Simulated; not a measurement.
# Transmission over the surface Brillouin zone: Cu(111) with the stacking steps - - - -

Electrons pass Cu(111) with the stacking steps - - - - along the stacking direction (PBE). Each point is one wave vector in the plane, which is kept on the way through; one spin is counted, at the Fermi level. The mesh has 20 × 20 points. The atoms stand where they were built, without relaxation.

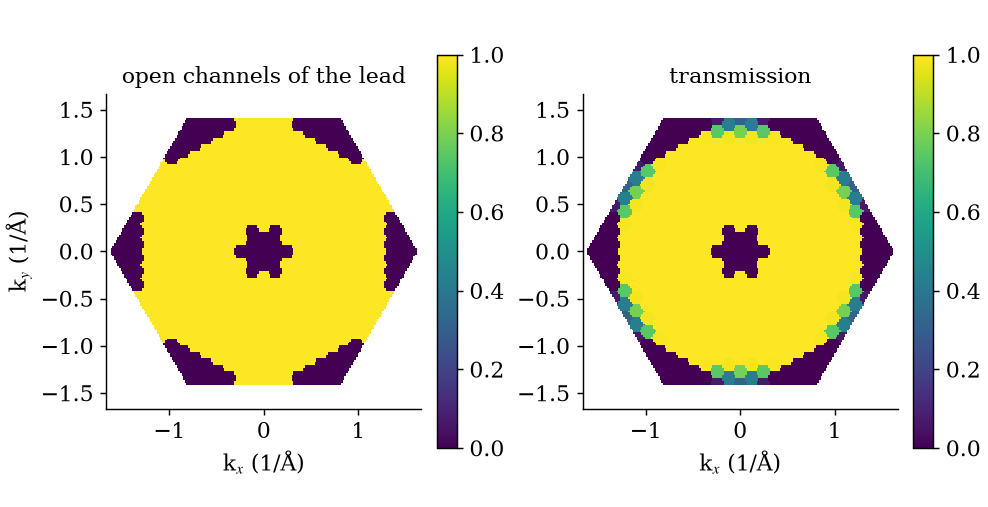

Averaged over the zone the lead offers 0.80 channels a cell and 0.75 passes, 94 %. Over 20 % of the zone the lead has no channel at this energy, so nothing can pass there.

Unless a measurement is named, the values are calculated.

Cost of the run (SCF and transmission, PBE, Cu, 17 atoms, k-mesh 10×10×1, cutoff 420 eV): 37 s of wall time on 4 threads of Arm Neoverse V2, shared host.
